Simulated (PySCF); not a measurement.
# Run report: C4H11OPSi, spin–spin coupling calculation

C4H11OPSi, SMILES [SiH3]P1CCOCC1, computed with PBE/def2-SVPD indirect spin-spin coupling, non-relativistic, gas phase (PySCF 2.14.0).

The run did not end well. The geometry comes from this level: GFN2-xTB.

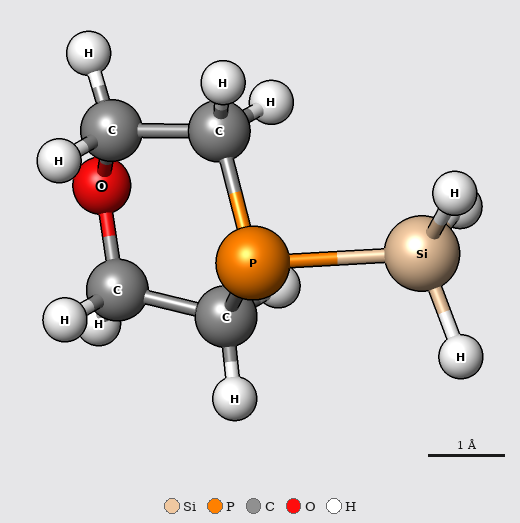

Figure 1. The input geometry (ball-and-stick view, seen at a tilt). Bond lengths as drawn: C–C 1.53 Å, C–H 1.09 to 1.10 Å, C–O 1.41 Å, C–P 1.87 Å, H–Si 1.46 to 1.47 Å and P–Si 2.24 Å.

**Outcome**

| quantity | value |
| --- | --- |
| outcome | not converged |
| total energy | −863.715775 hartree |
| HOMO | −1.88 eV |
| LUMO | −0.13 eV |
| dipole moment | 6.03 D |
| hardware | 1 CPU thread, shared host |
| wall time | 7.3 s |
| peak memory | 0.66 GiB |

**What went wrong**

Some settings of this run were drawn to be unusual or wrong. The run did not converge. At least one of its steps failed, so the values that rest on that step are not results.

**Input**
```
{"job": {"kind": "j", "xc": "PBE", "basis": "def2-SVPD", "scf": {"max_cycle": 2}}, "charge": 0, "multiplicity": 1}
Si     2.605415     0.773275    -0.194936
P      0.774514     0.234224     0.978205
C      0.280563    -1.340241     0.107196
C     -1.211694    -1.584006     0.334812
O     -2.028504    -0.603605    -0.257530
C     -1.880748     0.668388     0.325193
C     -0.496849     1.276930     0.096079
H      2.411163     0.709788    -1.648257
H      3.655938    -0.168667     0.185235
H      2.970598     2.138597     0.176573
H      0.855255    -2.170518     0.522670
H      0.477746    -1.271726    -0.965797
H     -1.413867    -1.635458     1.417197
H     -1.515743    -2.527902    -0.126469
H     -2.649956     1.289306    -0.142693
H     -2.080814     0.609699     1.407519
H     -0.291967     1.318610    -0.976806
H     -0.469811     2.289622     0.503500
```

The first line tells a small driver script what to run in PySCF; the rest is the geometry in Å.

Launch command:
```bash
OMP_NUM_THREADS=1 python <driver script> task.json out
```

**Log**
```
final grid: 138984 points
cycle   1  E = -864.0389310516  dE =  5.034e-01  |g| = 6.527e-01  |ddm| = 6.018e+00
cycle   2  E = -863.7157748699  dE =  3.232e-01  |g| = 1.374e+00  |ddm| = 3.179e+00
SCF not converged, last energy = -863.7157748699
```

Hardware: one thread of Intel Xeon 6975P-C. The machine was shared with other jobs.
